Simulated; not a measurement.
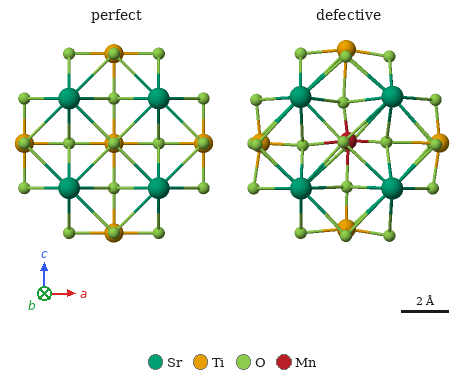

Left: perfect SrTiO3. Right: the same region with one point defect, after relaxing the atoms in a supercell of 40 sites. The picture is a ball-and-stick view of the atoms within 4.6 Å of one point, in a slice 5.0 Å thick across the line of sight, seen along the b axis.

Computed with an electronic-structure code, DFT, PBEsol, PAW, plane waves. Set-up: plane-wave cutoff 420 eV; k-point mesh 1 × 1 × 1; mesh shifted by (0.25, 0.25, 0.25); no spin polarisation. Fermi-Dirac smearing of 0.01 eV. A uniform background neutralises the charged cell. The axes drawn are those of the host's conventional cell.

> What kind of defect was made?

A titanium atom is replaced by manganese.

The charge state of the cell is +3.

> What does the relaxation do around it?

In the host the Ti atom has 6 O at 1.95 Å; the Mn atom ends with 6 O at 1.68 to 2.01 Å. Of the host's atoms, an oxygen atom moves furthest from its site, by 0.23 Å. The Mn atom itself moves 0.18 Å from where it was put.

Limits of the set-up: the periodic images lie only 7.8 Å apart, so the values are limited by the cell's size; an element that often carries a moment was run without spin polarisation; the cell is charged, on a uniform background, and energies carry no finite-size correction.

The PBEsol relaxation behind this (40 atoms in its input) needed 15 s of wall time on one NVIDIA GB200 GPU, with 8 threads of Arm Neoverse V2. Command: `dft run in.yaml --threads 8 --pin off --max-ram 118750MiB --runs-dir r --events-out ev --progress --plain --backend cuda --devices 0, --max-vram 170GiB`. The machine was shared, and the program was a development build.
